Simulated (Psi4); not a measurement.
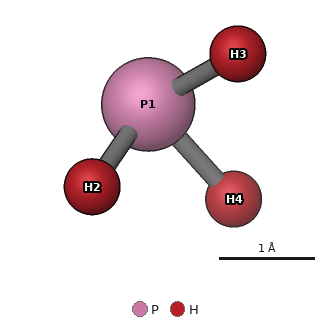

The structure (ball-and-stick view, seen at a tilt; atoms are numbered from 1 in the order of the input). Bond lengths as drawn: H–P 1.42 Å.

Single-point calculation, with input and output: PH3 (charge −1)

- system: PH3, charge −1, multiplicity 2
- method: CAM-B3LYP/def2-SVPD, UKS (Psi4 1.11)

The geometry was optimised with CAM-B3LYP/def2-SVPD.

## Input file (h3p.inp)
```
memory 1.6 GB

molecule system {
  -1 2
  P
  H 1 1.423874
  H 1 1.42385 2 93.59828
  H 1 1.423868 3 93.59343 2 -93.8386
  units angstrom
  symmetry c1
}

set globals {
  reference uks
}

result, w = energy('cam-b3lyp/def2-SVPD', return_wfn=True)
```

Launched with:
```bash
psi4 -n 1 h3p.inp h3p.out
```

## The program's output
```
Psi4 1.11 release

   => Loading Basis Set <=

    Name: DEF2-SVPD
    Role: ORBITAL
    Keyword: BASIS

         ---------------------------------------------------------
                                   SCF
                              UKS Reference
                        1 Threads,   1525 MiB Core
         ---------------------------------------------------------

  ==> Geometry <==

    Molecular point group: c1
    Full point group: C1

    Geometry (in Angstrom), charge = -1, multiplicity = 2:

       Center              X                  Y                   Z               Mass
    ------------   -----------------  -----------------  -----------------  -----------------
         P           -0.042032106506    -0.039308542034    -0.036912096470    30.973761998420
         H           -0.042032106506    -0.039308542034     1.386961903530     1.007825032230
         H           -0.042032106506     1.381734498484    -0.126273718509     1.007825032230
         H            1.375848423155    -0.134345797159    -0.126258641832     1.007825032230

  Running in c1 symmetry.

  Rotational constants: A =      4.43704  B =      4.43675  C =      3.88170 [cm^-1]
  Rotational constants: A = 133019.05929  B = 133010.47488  C = 116370.43883 [MHz]
  Nuclear repulsion =   17.488956149404636

  Charge       = -1
  Multiplicity = 2
  Electrons    = 19
  Nalpha       = 10
  Nbeta        = 9

  ==> Algorithm <==

  SCF Algorithm Type is DF.
  DIIS enabled.
  MOM disabled.
  Fractional occupation disabled.
  Guess Type is SAD.
  Energy threshold   = 1.00e-06
  Density threshold  = 1.00e-06
  Integral threshold = 1.00e-12

  ==> Primary Basis <==

  Basis Set: DEF2-SVPD
    Blend: DEF2-SVPD
    Number of shells: 22
    Number of basis functions: 48
    Number of Cartesian functions: 50
    Spherical Harmonics?: true
    Max angular momentum: 2

  ==> DFT Potential <==

   => LibXC <=

    Version 7.1.2

   => Composite Functional: CAM-B3LYP <=

    CAM-B3LYP Hyb-GGA Exchange-Correlation Functional

    Deriv               =              1
    GGA                 =           TRUE
    Meta                =          FALSE

    Exchange Hybrid     =           TRUE
    MP2 Hybrid          =          FALSE

   => Exchange Functionals <=

    0.3500         Becke 88 [omega = 0.3300]
    0.4600   Short-range recipe for B88 functional - erf [omega = 0.3300]

   => Exact (HF) Exchange <=

    0.4600            HF,LR [omega = 0.3300]
    0.1900               HF

   => Correlation Functionals <=

    0.1900   Vosko, Wilk & Nusair (VWN5)
    0.8100   Lee, Yang & Parr

   => LibXC Density Thresholds  <==

    XC_HYB_GGA_XC_CAM_B3LYP:  1.00E-14

   => Molecular Quadrature <=

    Radial Scheme          =       TREUTLER
    Pruning Scheme         =           NONE
    Nuclear Scheme         =       TREUTLER

    Blocking Scheme        =         OCTREE
    BS radius alpha        =              1
    Pruning alpha          =              1
    Radial Points          =             75
    Spherical Points       =            302
    Total Points           =          87834
    Total Blocks           =            716
    Max Points             =            256
    Max Functions          =             48
    Weights Tolerance      =       1.00E-15

   => Loading Basis Set <=

    Name: (DEF2-SVPD AUX)
    Role: JKFIT
    Keyword: DF_BASIS_SCF

  ==> Integral Setup <==

  DFHelper Memory: AOs need 0.010 GiB; user supplied 0.998 GiB.
  SCF_SUBTYPE=INCORE selected. In-core MEM_DF algorithm will be used.
  Using in-core AOs.

  ==> MemDFJK: Density-Fitted J/K Matrices <==

    J tasked:                   Yes
    K tasked:                   Yes
    wK tasked:                  Yes
    Omega:                3.300E-01
    Memory [MiB]:              1022
    Algorithm:                 Core
    Schwarz Cutoff:           1E-12
    Mask sparsity (%):       0.0000
    Fitting Condition:        1E-10

   => Auxiliary Basis Set <=

  Basis Set: (DEF2-SVPD AUX)
    Blend: DEF2-UNIVERSAL-JKFIT
    Number of shells: 56
    Number of basis functions: 182
    Number of Cartesian functions: 215
    Spherical Harmonics?: true
    Max angular momentum: 4

  Cached 100.0% of DFT collocation blocks in 0.119 [GiB].

  Minimum eigenvalue in the overlap matrix is 7.1550359182E-04.
  Reciprocal condition number of the overlap matrix is 1.2260051149E-04.
    Using symmetric orthogonalization.

  ==> Pre-Iterations <==

  SCF Guess: Superposition of Atomic Densities via on-the-fly atomic UHF (no occupation information).

   -------------------------
    Irrep   Nso     Nmo
   -------------------------
     A         48      48
   -------------------------
    Total      48      48
   -------------------------

  ==> Iterations <==

                           Total Energy        Delta E     RMS |[F,P]|

   @DF-UKS iter SAD:  -342.72729426591621   -3.42727e+02   0.00000e+00
   @DF-UKS iter   1:  -342.84115348399365   -1.13859e-01   6.65731e-03 DIIS/ADIIS
   @DF-UKS iter   2:  -342.89115485888476   -5.00014e-02   5.07114e-03 DIIS/ADIIS
   @DF-UKS iter   3:  -342.93064561449847   -3.94908e-02   2.63277e-04 DIIS/ADIIS
   @DF-UKS iter   4:  -342.93100132570800   -3.55711e-04   1.04601e-04 DIIS/ADIIS
   @DF-UKS iter   5:  -342.93108400609890   -8.26804e-05   4.94657e-05 DIIS
   @DF-UKS iter   6:  -342.93115235574390   -6.83496e-05   4.68716e-05 DIIS
   @DF-UKS iter   7:  -342.93115991538730   -7.55964e-06   4.76357e-05 DIIS
   @DF-UKS iter   8:  -342.93100116356908    1.58752e-04   2.38812e-05 DIIS
   @DF-UKS iter   9:  -342.93098045300184    2.07106e-05   1.11549e-05 DIIS
   @DF-UKS iter  10:  -342.93098276873309   -2.31573e-06   7.74019e-06 DIIS
   @DF-UKS iter  11:  -342.93098421622352   -1.44749e-06   7.17151e-06 DIIS
   @DF-UKS iter  12:  -342.93098598714761   -1.77092e-06   7.07272e-06 DIIS
   @DF-UKS iter  13:  -342.93099067418439   -4.68704e-06   6.98900e-06 DIIS
   @DF-UKS iter  14:  -342.93099926334395   -8.58916e-06   6.70986e-06 DIIS
   @DF-UKS iter  15:  -342.93103354039357   -3.42770e-05   9.65835e-06 DIIS
   @DF-UKS iter  16:  -342.93104169696039   -8.15657e-06   1.69898e-05 DIIS
   @DF-UKS iter  17:  -342.93105480453062   -1.31076e-05   2.89458e-05 DIIS
   @DF-UKS iter  18:  -342.93105626925205   -1.46472e-06   1.77597e-05 DIIS
   @DF-UKS iter  19:  -342.93105897245852   -2.70321e-06   1.14065e-05 DIIS
   @DF-UKS iter  20:  -342.93105974894206   -7.76484e-07   3.01442e-06 DIIS
   @DF-UKS iter  21:  -342.93105977783483   -2.88928e-08   1.31666e-06 DIIS
   @DF-UKS iter  22:  -342.93105975949010    1.83447e-08   1.14589e-06 DIIS
   @DF-UKS iter  23:  -342.93105975700894    2.48116e-09   1.31962e-06 DIIS
   @DF-UKS iter  24:  -342.93105976435930   -7.35037e-09   6.65405e-08 DIIS
  Energy and wave function converged.

  ==> Post-Iterations <==

   Electrons on quadrature grid:
      Nalpha   =    9.9999987097 ; deviation = -1.290e-06
      Nbeta    =    8.9999982042 ; deviation = -1.796e-06
      Ntotal   =   18.9999969140 ; deviation = -3.086e-06

   @Spin Contamination Metric:   5.054560614E-03
   @S^2 Expected:                7.500000000E-01
   @S^2 Observed:                7.550545606E-01
   @S   Expected:                5.000000000E-01
   @S   Observed:                5.000000000E-01

    Orbital Energies [Eh]
    ---------------------

    Alpha Occupied:

       1A    -76.883989     2A     -6.376017     3A     -4.543796
       4A     -4.542010     5A     -4.539709     6A     -0.477942
       7A     -0.210997     8A     -0.209838     9A     -0.100145
      10A      0.141161

    Alpha Virtual:

      11A      0.236889    12A      0.278894    13A      0.361495
      14A      0.362055    15A      0.373473    16A      0.378340
      17A      0.380327    18A      0.385720    19A      0.490942
      20A      0.513090    21A      0.521454    22A      0.528971
      23A      0.533702    24A      0.535777    25A      0.549227
      26A      0.551819    27A      0.577054    28A      0.892321
      29A      0.959068    30A      0.959603    31A      0.972428
      32A      1.004973    33A      1.008152    34A      1.084518
      35A      1.228234    36A      1.230624    37A      1.268328
      38A      1.361501    39A      1.363111    40A      1.875734
      41A      1.906016    42A      1.912618    43A      2.091818
      44A      2.097307    45A      2.142000    46A      2.478138
      47A      2.579562    48A      2.585437

    Beta Occupied:

       1A    -76.883058     2A     -6.374993     3A     -4.543335
       4A     -4.539460     5A     -4.538167     6A     -0.468395
       7A     -0.203007     8A     -0.187192     9A     -0.082051

    Beta Virtual:

      10A      0.241901    11A      0.285972    12A      0.304693
      13A      0.366224    14A      0.368971    15A      0.374887
      16A      0.385185    17A      0.386773    18A      0.388919
      19A      0.499402    20A      0.524429    21A      0.538049
      22A      0.538837    23A      0.540518    24A      0.547832
      25A      0.556002    26A      0.556242    27A      0.579866
      28A      0.901951    29A      0.962159    30A      0.966919
      31A      0.975732    32A      1.012008    33A      1.014342
      34A      1.094758    35A      1.231895    36A      1.246921
      37A      1.270138    38A      1.370294    39A      1.387052
      40A      1.884221    41A      1.910911    42A      1.925488
      43A      2.102660    44A      2.108560    45A      2.153999
      46A      2.486645    47A      2.587436    48A      2.602439

    Final Occupation by Irrep:
              A
    DOCC [     9 ]
    SOCC [     1 ]
    NA   [    10 ]
    NB   [     9 ]

  @DF-UKS Final Energy:  -342.93105976435930

   => Energetics <=

    Nuclear Repulsion Energy =             17.4889561494046362
    One-Electron Energy =                -512.5053004302166073
    Two-Electron Energy =                 170.6008890711080710
    DFT Exchange-Correlation Energy =     -18.5156045546554502
    Empirical Dispersion Energy =           0.0000000000000000
    VV10 Nonlocal Energy =                  0.0000000000000000
    Total Energy =                       -342.9310597643593042

  UHF NO Occupations:
  HONO-2 :    8  A 1.9994156
  HONO-1 :    9  A 1.9984107
  HONO-0 :   10  A 1.0000000
  LUNO+0 :   11  A 0.0015893
  LUNO+1 :   12  A 0.0005844
  LUNO+2 :   13  A 0.0003291
  LUNO+3 :   14  A 0.0000259

Computation Completed

Properties will be evaluated at   0.000000,   0.000000,   0.000000 [a0]

Properties computed using the SCF density matrix

 Multipole Moments:

 ------------------------------------------------------------------------------------
     Multipole            Electronic (a.u.)      Nuclear  (a.u.)        Total (a.u.)
 ------------------------------------------------------------------------------------

 L = 1.  Multiply by 2.5417464519 to convert [e a0] to [Debye]
 Dipole X            :         -1.2344309            1.2496808            0.0152500
 Dipole Y            :         -1.1543763            1.1687050            0.0143287
 Dipole Z            :         -1.0471967            1.0974548            0.0502581
 Magnitude           :                                                    0.0544404

 ------------------------------------------------------------------------------------

	total time  =         11 seconds =       0.18 minutes

    Psi4 run time: 0:00:10.63
```

## Key numbers

| quantity | value |
| --- | --- |
| outcome | converged |
| total energy | −342.931060 hartree |
| basis functions | 48 |
| ⟨S²⟩ | 0.755 |
| hardware | 1 thread of Intel Xeon @ 2.50GHz (Skylake/Cascade Lake), 160 GiB of memory available, shared host |
| wall time | 12 s |
| peak memory | 0.32 GiB |

## Remarks

Further notes kept with the run: unbound anion.
